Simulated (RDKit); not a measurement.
# Geometry relaxation of Si$_{2}$PH$_{7}$S

System: Si$_{2}$PH$_{7}$S, SMILES [SiH3]S[SiH2]P.
Method: UFF (RDKit 2026.09.1).

The geometry comes from this level: GFN2-xTB.

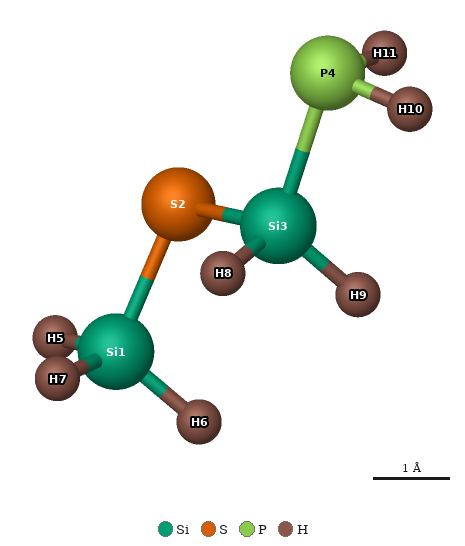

The structure as given in the input (ball-and-stick view, seen at a tilt; atoms are numbered from 1 in the order of the input).

## Input file (run.py)
```python
# UFF minimise with RDKit
import json
import numpy as np
from rdkit import Chem
from rdkit.Chem import AllChem
from rdkit.Chem import rdDetermineBonds

mol = Chem.MolFromXYZFile("mol.xyz")
rdDetermineBonds.DetermineBonds(mol, charge=0)
print("perceived SMILES:", Chem.MolToSmiles(Chem.RemoveHs(mol)))
symbols = [a.GetSymbol() for a in mol.GetAtoms()]
start = mol.GetConformer().GetPositions().copy()

ff = AllChem.UFFGetMoleculeForceField(mol)
e0 = ff.CalcEnergy()
print(f"start   E = {e0:.5f} kcal/mol")
path, flag, n = [], 1, 0
while flag and n < 2000:
    flag = ff.Minimize(maxIts=20, forceTol=0.0001)
    n += 20
    path.append((n, ff.CalcEnergy(), mol.GetConformer().GetPositions().tolist()))
    print(f"{n:5d}   E = {path[-1][1]:.5f} kcal/mol")
print("converged" if flag == 0 else "iteration limit reached")
final = mol.GetConformer().GetPositions()
for a, p in zip(symbols, final):
    print(f"{a:<2} {p[0]:11.5f} {p[1]:11.5f} {p[2]:11.5f}")
print(f"energy gained {e0 - path[-1][1]:.4f} kcal/mol")
json.dump(dict(symbols=symbols, start=start.tolist(), start_energy=e0, energy=path[-1][1], final=final.tolist(), path=path, success=flag == 0), open("results.json", "w"))
```

## File mol.xyz
```
11

Si    -0.588690     2.388940     0.147670
S      0.592490     0.780480     0.940840
Si    -0.052110    -0.920330    -0.203230
P      0.844060    -2.717910     0.764790
H     -0.066110     3.545970     0.850360
H     -0.369490     2.444150    -1.292920
H     -1.989080     2.112310     0.445480
H     -1.508680    -1.019100    -0.127130
H      0.330870    -0.674180    -1.596100
H      0.657190    -3.520810    -0.346500
H      2.149550    -2.419520     0.416730
```

Hardware: 1 thread of Arm Neoverse V2, 24 GiB of memory available, shared host.

Run as:
```bash
python run.py
```

## The program's output
```
perceived SMILES: [SiH3]S[SiH2]P
start   E = 6.22987 kcal/mol
   20   E = -0.88149 kcal/mol
   40   E = -0.93815 kcal/mol
   60   E = -0.94689 kcal/mol
   80   E = -0.94706 kcal/mol
  100   E = -0.94707 kcal/mol
  120   E = -0.94707 kcal/mol
  140   E = -0.94707 kcal/mol
converged
Si    -0.51540     2.25142     0.12578
S      0.64304     0.80560     1.21191
Si    -0.06113    -0.81621    -0.00691
P      0.85994    -2.69980     0.68153
H     -0.28924     3.58611     0.69957
H     -0.10542     2.25515    -1.28669
H     -1.94425     1.91706     0.22446
H     -1.52386    -0.92155     0.10355
H      0.31143    -0.57916    -1.40976
H      0.45387    -3.43984    -0.50065
H      2.17103    -2.35877     0.15720
energy gained 7.1769 kcal/mol
```

## Trajectory as extended XYZ (Å, eV, eV/Å), 7 frames, from step=20 to step=140
```
11
Properties=species:S:1:pos:R:3 step=20 energy=-0.03823
Si   -0.5382    2.2508    0.1463
S     0.6996    0.8079    1.1460
Si   -0.0307   -0.8083   -0.0650
P     0.7946   -2.7088    0.6948
H    -0.2484    3.5909    0.6777
H    -0.2675    2.2318   -1.2973
H    -1.9542    1.9324    0.3883
H    -1.5010   -0.8556   -0.0076
H     0.4047   -0.6125   -1.4571
H     0.4856   -3.4368   -0.5256
H     2.1554   -2.3918    0.2994
11
Properties=species:S:1:pos:R:3 step=40 energy=-0.04068
Si   -0.5171    2.2500    0.1248
S     0.6438    0.8057    1.2116
Si   -0.0529   -0.8165   -0.0122
P     0.8596   -2.6989    0.6851
H    -0.2947    3.5842    0.7010
H    -0.1133    2.2619   -1.2914
H    -1.9454    1.9176    0.2372
H    -1.5165   -0.9182    0.0937
H     0.3283   -0.5805   -1.4129
H     0.4408   -3.4442   -0.4900
H     2.1675   -2.3609    0.1532
11
Properties=species:S:1:pos:R:3 step=60 energy=-0.04106
Si   -0.5172    2.2517    0.1269
S     0.6466    0.8072    1.2089
Si   -0.0574   -0.8149   -0.0095
P     0.8582   -2.6995    0.6835
H    -0.2913    3.5866    0.7005
H    -0.1117    2.2566   -1.2869
H    -1.9453    1.9151    0.2299
H    -1.5207   -0.9176    0.0972
H     0.3191   -0.5802   -1.4117
H     0.4496   -3.4413   -0.4966
H     2.1702   -2.3639    0.1579
11
Properties=species:S:1:pos:R:3 step=80 energy=-0.04107
Si   -0.5155    2.2514    0.1258
S     0.6432    0.8056    1.2117
Si   -0.0610   -0.8162   -0.0071
P     0.8596   -2.7000    0.6815
H    -0.2887    3.5861    0.6993
H    -0.1067    2.2547   -1.2870
H    -1.9443    1.9175    0.2257
H    -1.5238   -0.9211    0.1027
H     0.3118   -0.5793   -1.4099
H     0.4543   -3.4397   -0.5011
H     2.1711   -2.3590    0.1583
11
Properties=species:S:1:pos:R:3 step=100 energy=-0.04107
Si   -0.5155    2.2514    0.1258
S     0.6431    0.8056    1.2118
Si   -0.0610   -0.8162   -0.0070
P     0.8598   -2.6998    0.6816
H    -0.2891    3.5861    0.6994
H    -0.1058    2.2550   -1.2867
H    -1.9444    1.9172    0.2249
H    -1.5237   -0.9214    0.1032
H     0.3118   -0.5792   -1.4098
H     0.4538   -3.4399   -0.5006
H     2.1710   -2.3589    0.1574
11
Properties=species:S:1:pos:R:3 step=120 energy=-0.04107
Si   -0.5154    2.2514    0.1258
S     0.6431    0.8056    1.2119
Si   -0.0611   -0.8162   -0.0069
P     0.8599   -2.6998    0.6815
H    -0.2893    3.5861    0.6996
H    -0.1054    2.2552   -1.2867
H    -1.9442    1.9170    0.2245
H    -1.5238   -0.9215    0.1036
H     0.3114   -0.5792   -1.4098
H     0.4539   -3.4398   -0.5007
H     2.1710   -2.3588    0.1572
11
Properties=species:S:1:pos:R:3 step=140 energy=-0.04107
Si   -0.5154    2.2514    0.1258
S     0.6430    0.8056    1.2119
Si   -0.0611   -0.8162   -0.0069
P     0.8599   -2.6998    0.6815
H    -0.2892    3.5861    0.6996
H    -0.1054    2.2551   -1.2867
H    -1.9443    1.9171    0.2245
H    -1.5239   -0.9215    0.1036
H     0.3114   -0.5792   -1.4098
H     0.4539   -3.4398   -0.5007
H     2.1710   -2.3588    0.1572
```

## Key numbers

- outcome: converged
- total energy: −0.001509 hartree
- peak memory: 0.075 GiB

The RDKit run behind this (11 atoms in its input) needed 0.16 s of wall time on one thread of Arm Neoverse V2. The machine was shared, so the time is rough.
